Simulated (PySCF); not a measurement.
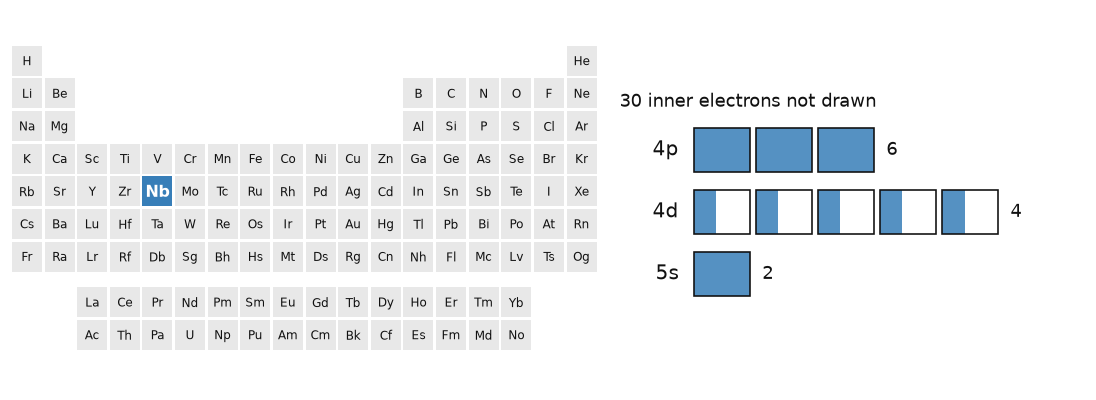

Fig. 1: Left, the place of niobium in the periodic table; right, the outer shells of the nominal configuration: a box for each of the 2l + 1 orbitals, shaded by the share of the shell that is filled, with the electron count at the right.

**Atomic calculation, with input and output: Nb⁻**

- system: Nb⁻, configuration 1s2 2s2 2p6 3s2 3p6 3d10 4s2 4p6 4d4 5s2, multiplicity 5.
- method: unrestricted HF, aug-cc-pVDZ-PP with ECP28, scalar-relativistic core potential (PySCF)

**Key numbers**

```tsv
quantity	value
outcome	converged; a filled orbital lies above zero
total energy (valence electrons, under a core potential)	−56.137722 hartree
⟨S²⟩	6.442
⟨L²⟩	6.03
SCF iterations	9
hardware	1 CPU thread, shared host
```

**Remarks**

The highest filled orbital (5s, 0.236 eV) lies above zero. Hartree–Fock in this basis doesn't bind the extra electron, and only the finite basis holds it.

**Input**
```python
from pyscf import gto, scf, dft, mp, cc
mol = gto.M(atom="Nb 0 0 0", charge=-1, spin=4, symmetry="D2h",
            basis="aug-cc-pVDZ-PP",
            ecp="aug-cc-pVDZ-PP")
mf = scf.UHF(mol)
mf.irrep_nelec = {'Ag': (3, 2), 'B1g': (1, 0), 'B2g': (1, 0), 'B3g': (1, 0), 'B1u': (1, 1), 'B2u': (1, 1), 'B3u': (1, 1)}
mf.kernel()
```

The script is an equivalent of what the driver set up; the driver started from orbitals of its own, so the log can be shorter than this script's would be, and it computed the properties (radii, ⟨L²⟩, response) afterwards. It held the occupations shell by shell, which the script's counts by irreducible representation don't always enforce.

**Log (extracts)**
```
damping factor = 0
level_shift factor = 0
DIIS = <class 'pyscf.scf.diis.CDIIS'>
diis_start_cycle = 1
diis_space = 10
diis_damp = 0
SCF conv_tol = 1e-09
SCF conv_tol_grad = None
number electrons alpha = 9  beta = 5
cycle= 1 E= -56.1375808051325  delta_E= -0.00273  |g|= 0.0144  |ddm|= 0.0495
cycle= 2 E= -56.1377013463904  delta_E= -0.000121  |g|= 0.00318  |ddm|= 0.0167
cycle= 3 E= -56.1377176866121  delta_E= -1.63e-05  |g|= 0.000689  |ddm|= 0.0124
cycle= 4 E= -56.1377207120947  delta_E= -3.03e-06  |g|= 0.000336  |ddm|= 0.00678
cycle= 5 E= -56.1377216211254  delta_E= -9.09e-07  |g|= 0.000108  |ddm|= 0.00527
cycle= 6 E= -56.1377217356562  delta_E= -1.15e-07  |g|= 3.52e-05  |ddm|= 0.00254
cycle= 7 E= -56.1377217507966  delta_E= -1.51e-08  |g|= 1.13e-05  |ddm|= 0.00129
cycle= 8 E= -56.1377217522274  delta_E= -1.43e-09  |g|= 3.39e-06  |ddm|= 0.000514
cycle= 9 E= -56.1377217523516  delta_E= -1.24e-10  |g|= 9.86e-07  |ddm|= 0.000134
converged SCF energy = -56.1377217523516  <S^2> = 6.4417446  2S+1 = 5.1736813
```

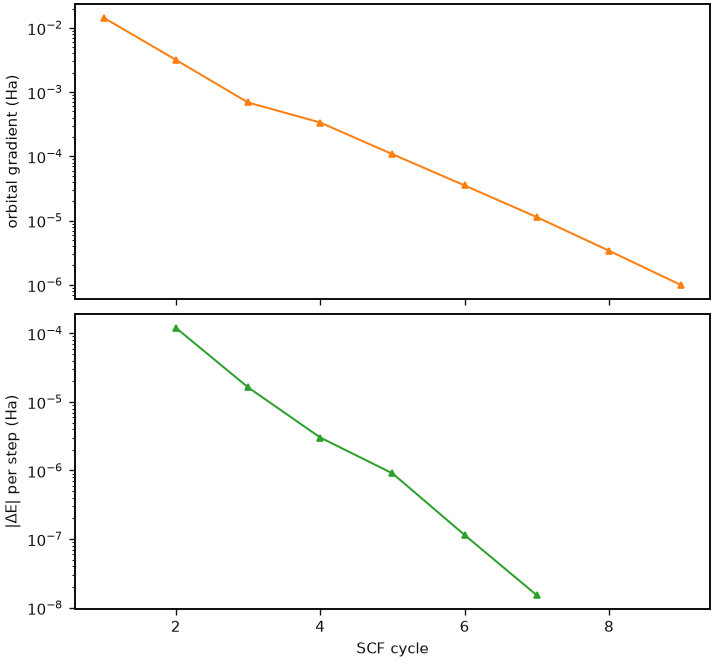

Fig. 2: Convergence: orbital gradient and change of the energy from step to step (the smallest changes aren't drawn) against the SCF cycle. The residual falls at every step. It goes from 0.014 to 9.9×10⁻⁷ in 9 steps.

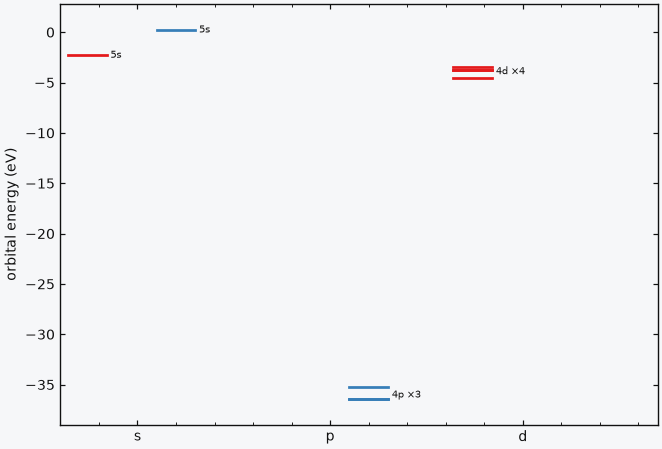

Fig. 3: Orbital energies of the mean field, from the top down to −36.4 eV, by angular momentum, α spin at the left of each column and β at the right; ×n counts the orbitals under one label. The highest filled orbital is 5s β at 0.236 eV, the lowest empty one p β at 2.76 eV. A filled level above zero isn't a property of the atom (see the remarks).

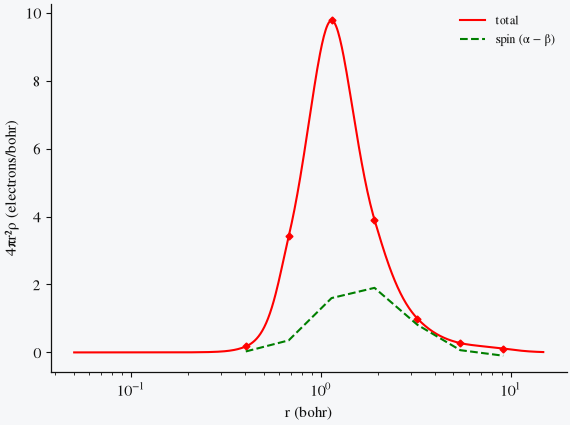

Fig. 4: Spherically averaged radial density 4πr²ρ of the mean field (valence electrons alone, under a core potential) and its spin part; markers are the stored points, which are sparse, and the line is a monotone interpolation between them. The largest stored value is 9.77 electrons/bohr at r = 1.1 bohr. Root-mean-square radii of the shells: 4s 1.25, 4p 1.41, 4d 2.37, 5s 6.61 bohr. That of 5s is set by the basis, since the level lies above zero.
